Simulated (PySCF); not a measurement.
## Geometry relaxation, with input and output: C$_{5}$H$_{7}$ClGeNO$_{2}$ (charge −1)

System: C$_{5}$H$_{7}$ClGeNO$_{2}$, charge −1.
Method: PBE0-D3(BJ)/ma-def2-SVP geometry optimisation, gas phase (PySCF 2.14.0).

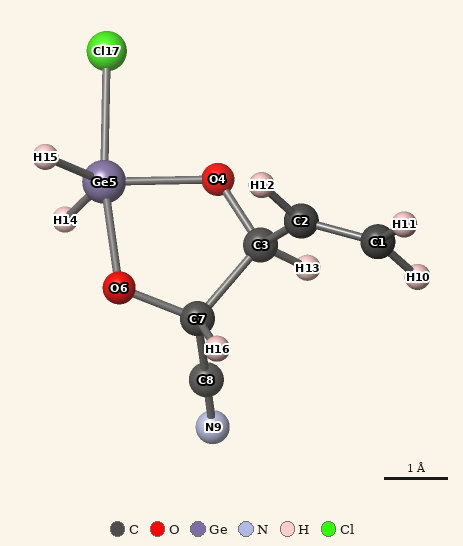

The input geometry (ball-and-stick view, seen at a tilt; atoms are numbered from 1 in the order of the input). Sticks mark near contacts. Bond lengths as drawn: Cl–Ge 2.25 Å, C–C 1.32 to 1.59 Å, C–H 1.08 to 1.11 Å, C–N 1.15 Å, C–O 1.35 to 1.37 Å, Ge–H 1.52 to 1.53 Å and Ge–O 1.83 to 1.97 Å.

Input file:
```
{"job": {"xc": "PBE0", "basis": "ma-def2-SVP", "d3": "d3bj", "grid": 1, "kind": "geom"}, "charge": -1, "multiplicity": 1}
C      2.548343    -0.729248    -0.709207
C      1.596765     0.068483    -0.260330
C      0.173882     0.034719    -0.716286
O     -0.320216     1.299471    -0.925144
Ge    -1.553441     1.965434     0.249923
O     -1.298278     0.248246     1.179554
C     -0.677184    -0.682789     0.416853
C     -1.599907    -1.585738    -0.241875
N     -2.343005    -2.281518    -0.770239
H      2.354937    -1.459466    -1.479420
H      3.557374    -0.688659    -0.331533
H      1.791646     0.809440     0.504033
H      0.085818    -0.552710    -1.644479
H     -3.001868     1.715169    -0.142046
H     -1.304763     2.633759     1.598426
H      0.012381    -1.301967     1.027506
Cl    -1.400046     3.929645    -0.844523
```

The first line tells a small driver script what to run in PySCF; the rest is the geometry in Å.

Launched with:
```bash
OMP_NUM_THREADS=1 python <driver script> task.json out
```

Output:
```
step   0  E = -2935.70202048  max force = 0.020865
step   1  E = -2935.70769977  max force = 0.005305
step   2  E = -2935.70834266  max force = 0.002713
step   3  E = -2935.70868482  max force = 0.002000
step   4  E = -2935.70889311  max force = 0.001570
step   5  E = -2935.70903720  max force = 0.000544
step   6  E = -2935.70906449  max force = 0.000481
step   7  E = -2935.70906348  max force = 0.000353
optimisation converged
```

Trajectory as extended XYZ (Å, eV, eV/Å), 8 frames, from step=0 to step=7:
```
17
Properties=species:S:1:pos:R:3:forces:R:3 step=0 energy=-79884.52092
C     2.5483   -0.7292   -0.7092    0.3795  -0.1709  -0.0724
C     1.5968    0.0685   -0.2603   -0.5891   0.2582  -0.2284
C     0.1739    0.0347   -0.7163    0.0932  -0.0707   0.3327
O    -0.3202    1.2995   -0.9251    0.1390  -0.0063  -0.1528
Ge   -1.5534    1.9654    0.2499   -0.1558  -0.6962   0.5986
O    -1.2983    0.2482    1.1796   -0.0356   0.1760   0.0306
C    -0.6772   -0.6828    0.4168    0.4943   0.5557   0.2729
C    -1.5999   -1.5857   -0.2419    0.2328   0.2314   0.3908
N    -2.3430   -2.2815   -0.7702   -1.0616  -1.0729  -0.7713
H     2.3549   -1.4595   -1.4794   -0.1530  -0.3908  -0.4630
H     3.5574   -0.6887   -0.3315    0.5390   0.0379   0.2444
H     1.7916    0.8094    0.5040    0.1637   0.3329   0.4026
H     0.0858   -0.5527   -1.6445    0.0883  -0.1174  -0.1167
H    -3.0019    1.7152   -0.1421   -0.3460  -0.1181  -0.1163
H    -1.3048    2.6338    1.5984    0.1439   0.1814   0.2700
H     0.0124   -1.3020    1.0275    0.0017  -0.1169  -0.0898
Cl   -1.4001    3.9297   -0.8445    0.0656   0.9868  -0.5318
17
Properties=species:S:1:pos:R:3:forces:R:3 step=1 energy=-79884.67546
C     2.5770   -0.7221   -0.6454    0.0438  -0.0606  -0.0490
C     1.5902    0.0461   -0.1807   -0.0313   0.0466   0.1426
C     0.1740    0.0112   -0.6772   -0.0744   0.0191  -0.1382
O    -0.2868    1.2913   -0.9365   -0.1751   0.0720   0.1198
Ge   -1.5189    2.0010    0.2472    0.0703   0.1032  -0.1895
O    -1.3702    0.2801    1.1461    0.0594  -0.0302  -0.0231
C    -0.7753   -0.6750    0.3824    0.0694  -0.0122   0.1192
C    -1.7482   -1.5702   -0.3008    0.0187   0.1273  -0.0743
N    -2.4928   -2.2893   -0.8218   -0.0608  -0.0659  -0.0111
H     2.4001   -1.4383   -1.4570    0.0136   0.0330   0.0135
H     3.5934   -0.6688   -0.2437   -0.0262   0.0068   0.0044
H     1.7799    0.7704    0.6231   -0.0085  -0.0391  -0.0213
H     0.1472   -0.5838   -1.6123   -0.0053   0.0089   0.0454
H    -3.0008    1.8250   -0.1631    0.1614   0.0813   0.0509
H    -1.1067    2.7327    1.5458   -0.0576  -0.0593  -0.1326
H    -0.1576   -1.3668    0.9950    0.0025   0.0420   0.0162
Cl   -1.3549    4.1140   -0.9510    0.0001  -0.2728   0.1272
17
Properties=species:S:1:pos:R:3:forces:R:3 step=2 energy=-79884.69295
C     2.5776   -0.7162   -0.6190   -0.0099   0.0072   0.0070
C     1.5739    0.0327   -0.1547    0.0226  -0.0015   0.0172
C     0.1675   -0.0127   -0.6801   -0.0272  -0.0115  -0.0104
O    -0.2995    1.2595   -0.9651    0.0693  -0.0730  -0.0806
Ge   -1.4832    2.0040    0.2181   -0.0513   0.1395   0.0089
O    -1.3521    0.2909    1.1481    0.0018  -0.0040  -0.0141
C    -0.7897   -0.6791    0.3823    0.0358  -0.0222  -0.0066
C    -1.7861   -1.5464   -0.3093   -0.0261   0.0075  -0.0409
N    -2.5398   -2.2588   -0.8290    0.0161   0.0459   0.0343
H     2.4207   -1.4171   -1.4476    0.0164   0.0276   0.0142
H     3.5867   -0.6591   -0.1990   -0.0311   0.0009  -0.0038
H     1.7421    0.7436    0.6649   -0.0114  -0.0263  -0.0075
H     0.1574   -0.6239   -1.6030   -0.0043   0.0035   0.0057
H    -2.9654    1.8636   -0.1609   -0.0235   0.0107   0.0073
H    -1.0523    2.7384    1.4979    0.0073   0.0044   0.0162
H    -0.1870   -1.3870    0.9900    0.0020   0.0054   0.0106
Cl   -1.2909    4.0732   -0.9972    0.0136  -0.1141   0.0426
17
Properties=species:S:1:pos:R:3:forces:R:3 step=3 energy=-79884.70226
C     2.5845   -0.7060   -0.5617   -0.0330   0.0427   0.0426
C     1.5446   -0.0034   -0.1042    0.0347  -0.0422  -0.0916
C     0.1596   -0.0701   -0.6854    0.0334  -0.0684   0.0834
O    -0.3009    1.1851   -1.0359   -0.0073   0.0642   0.0190
Ge   -1.4184    2.0210    0.1680    0.0194  -0.0499   0.0140
O    -1.3321    0.3204    1.1337   -0.0448   0.0039   0.0107
C    -0.8261   -0.6839    0.3745   -0.0027  -0.0264  -0.0982
C    -1.8660   -1.4955   -0.3250   -0.0200  -0.0756   0.0146
N    -2.6448   -2.1820   -0.8433    0.0380   0.1028   0.0405
H     2.4741   -1.3780   -1.4200    0.0138   0.0014  -0.0033
H     3.5776   -0.6349   -0.1082   -0.0088   0.0019  -0.0012
H     1.6643    0.6817    0.7439   -0.0102   0.0020   0.0151
H     0.1817   -0.7184   -1.5813    0.0013  -0.0116  -0.0178
H    -2.9148    1.9446   -0.1592   -0.0819  -0.0376  -0.0105
H    -0.9444    2.7540    1.4324    0.0476   0.0119   0.0477
H    -0.2633   -1.4205    0.9857   -0.0067  -0.0202   0.0026
Cl   -1.1513    4.0075   -1.0850    0.0272   0.1008  -0.0677
17
Properties=species:S:1:pos:R:3:forces:R:3 step=4 energy=-79884.70793
C     2.5856   -0.7043   -0.5294   -0.0204   0.0174   0.0160
C     1.5286   -0.0255   -0.0775    0.0157  -0.0167  -0.0396
C     0.1546   -0.0908   -0.6830    0.0212  -0.0112   0.0175
O    -0.2902    1.1698   -1.0459    0.0598  -0.0388  -0.0524
Ge   -1.3825    2.0314    0.1520   -0.0526  -0.0325   0.0807
O    -1.3524    0.3212    1.1160    0.0085   0.0332   0.0018
C    -0.8538   -0.6895    0.3577   -0.0591  -0.0145  -0.0123
C    -1.9086   -1.4730   -0.3500    0.0296  -0.0545   0.0055
N    -2.7080   -2.1338   -0.8693    0.0021   0.0622   0.0096
H     2.5016   -1.3607   -1.4024    0.0088  -0.0024  -0.0077
H     3.5693   -0.6265   -0.0576    0.0000   0.0016   0.0052
H     1.6251    0.6436    0.7864   -0.0067   0.0014   0.0091
H     0.1890   -0.7399   -1.5780   -0.0001  -0.0042  -0.0131
H    -2.8881    1.9915   -0.1520   -0.0253  -0.0071  -0.0010
H    -0.8507    2.7495    1.4038    0.0127  -0.0018   0.0278
H    -0.3149   -1.4409    0.9733   -0.0029  -0.0100  -0.0061
Cl   -1.0859    4.0085   -1.1166    0.0087   0.0781  -0.0410
17
Properties=species:S:1:pos:R:3:forces:R:3 step=5 energy=-79884.71185
C     2.5874   -0.7043   -0.5027    0.0086  -0.0123  -0.0151
C     1.5111   -0.0533   -0.0577   -0.0114   0.0164   0.0259
C     0.1493   -0.1127   -0.6891   -0.0064   0.0058  -0.0221
O    -0.2781    1.1536   -1.0595    0.0128  -0.0149  -0.0109
Ge   -1.3431    2.0353    0.1550    0.0045   0.0122  -0.0083
O    -1.3470    0.3231    1.1071   -0.0013  -0.0279   0.0163
C    -0.8818   -0.6952    0.3354    0.0164  -0.0144   0.0242
C    -1.9603   -1.4307   -0.3837    0.0199  -0.0009   0.0084
N    -2.7897   -2.0459   -0.9105   -0.0280   0.0129  -0.0205
H     2.5361   -1.3401   -1.3933   -0.0011  -0.0015  -0.0056
H     3.5589   -0.6201   -0.0074    0.0030  -0.0008   0.0046
H     1.5807    0.5945    0.8253    0.0018  -0.0022  -0.0022
H     0.1931   -0.7619   -1.5840   -0.0030   0.0038  -0.0047
H    -2.8546    2.0312   -0.1295    0.0092   0.0142  -0.0024
H    -0.7647    2.7309    1.4002   -0.0108   0.0086  -0.0011
H    -0.3710   -1.4738    0.9419   -0.0018   0.0091  -0.0024
Cl   -1.0207    4.0224   -1.1173   -0.0125  -0.0081   0.0160
17
Properties=species:S:1:pos:R:3:forces:R:3 step=6 energy=-79884.71260
C     2.5880   -0.7100   -0.5020    0.0111  -0.0112  -0.0139
C     1.5069   -0.0682   -0.0556   -0.0108   0.0134   0.0247
C     0.1487   -0.1175   -0.6955   -0.0093   0.0138  -0.0116
O    -0.2713    1.1547   -1.0557   -0.0118   0.0047   0.0129
Ge   -1.3259    2.0341    0.1726    0.0150  -0.0111  -0.0143
O    -1.3356    0.3103    1.1116    0.0090   0.0119  -0.0055
C    -0.8883   -0.7021    0.3209    0.0109  -0.0036   0.0224
C    -1.9832   -1.4019   -0.4078    0.0092   0.0012   0.0002
N    -2.8330   -1.9812   -0.9425   -0.0228   0.0010  -0.0203
H     2.5471   -1.3328   -1.4025   -0.0065   0.0012  -0.0022
H     3.5547   -0.6295    0.0033    0.0024  -0.0039  -0.0009
H     1.5689    0.5662    0.8377    0.0038  -0.0025  -0.0024
H     0.1926   -0.7583   -1.5965   -0.0015   0.0039   0.0011
H    -2.8396    2.0434   -0.1035    0.0224   0.0058   0.0023
H    -0.7360    2.7170    1.4205   -0.0147  -0.0041  -0.0147
H    -0.3894   -1.4993    0.9123    0.0031   0.0020   0.0011
Cl   -1.0021    4.0304   -1.0875   -0.0095  -0.0227   0.0211
17
Properties=species:S:1:pos:R:3:forces:R:3 step=7 energy=-79884.71257
C     2.5862   -0.7267   -0.5229    0.0041  -0.0040  -0.0076
C     1.5087   -0.0871   -0.0642   -0.0047   0.0016   0.0150
C     0.1496   -0.1143   -0.7037   -0.0033   0.0116  -0.0105
O    -0.2618    1.1680   -1.0373   -0.0120   0.0075   0.0164
Ge   -1.3090    2.0270    0.2123    0.0032   0.0181  -0.0162
O    -1.3075    0.2915    1.1268    0.0028  -0.0060  -0.0061
C    -0.8891   -0.7086    0.3041    0.0120   0.0015   0.0180
C    -2.0072   -1.3571   -0.4365   -0.0078   0.0101  -0.0068
N    -2.8815   -1.8856   -0.9842   -0.0056  -0.0133  -0.0089
H     2.5436   -1.3316   -1.4356   -0.0098   0.0048   0.0027
H     3.5524   -0.6613   -0.0141    0.0023  -0.0057  -0.0066
H     1.5742    0.5287    0.8416    0.0051  -0.0026  -0.0006
H     0.1861   -0.7372   -1.6177   -0.0002   0.0021   0.0072
H    -2.8235    2.0389   -0.0581    0.0172  -0.0027   0.0036
H    -0.7196    2.6947    1.4683   -0.0052  -0.0060  -0.0123
H    -0.4032   -1.5326    0.8682    0.0028  -0.0002   0.0025
Cl   -0.9955    4.0413   -1.0204   -0.0009  -0.0167   0.0102
```

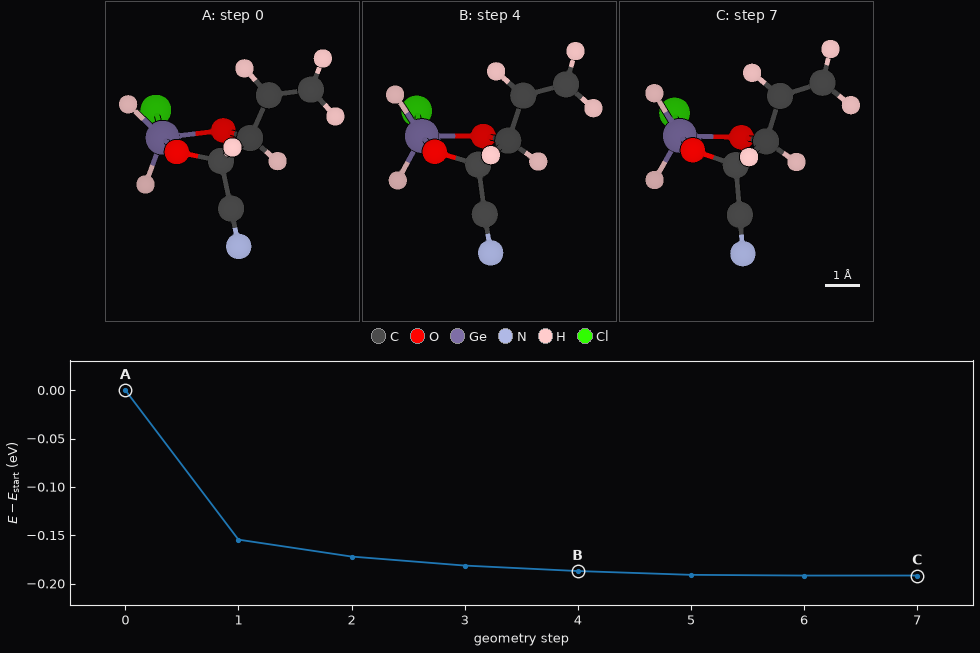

Frames of the relaxation (ball-and-stick view, seen at a tilt) above the curves, on which the letters mark them (steps are counted from 0).

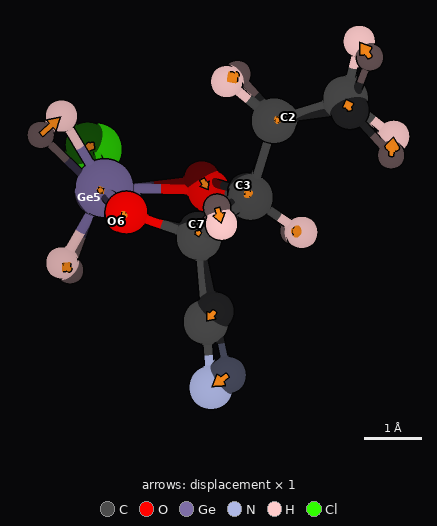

Start (faint) and end (solid) with the displacements as orange arrows, at true length (ball-and-stick view, seen at a tilt). The two geometries are laid on each other by the best rigid fit. The energy falls by 0.192 eV in 7 geometry steps. Largest force component: 1.1 eV/Å at the start, 0.018 eV/Å at the end. H15 moves most after the best rigid fit: 0.49 Å. Largest moves by element: H 0.49 Å, N 0.38 Å, C 0.26 Å, O 0.24 Å, Cl 0.20 Å, Ge 0.13 Å. Distances before and after: Ge5–Cl17 2.254 → 2.382 Å, C7–C8 1.449 → 1.490 Å, C3–C7 1.588 → 1.565 Å, Ge5–H14 1.521 → 1.538 Å. Among the angles that change: O4–Ge5–H15 128.1° → 122.5°, H14–Ge5–H15 117.1° → 121.1°, O6–Ge5–H15 86.8° → 90.2°. (Atoms are counted from 1 in the order of the input.)

Summary:

| quantity | value |
| --- | --- |
| outcome | converged |
| total energy | −2935.709063 hartree |
| point group | C1 |
| hardware | 1 CPU thread, shared host |
| wall time | 4.9 min |
| peak memory | 1.4 GiB |

Hardware: one thread of Arm Neoverse V1. The machine was shared with other jobs.
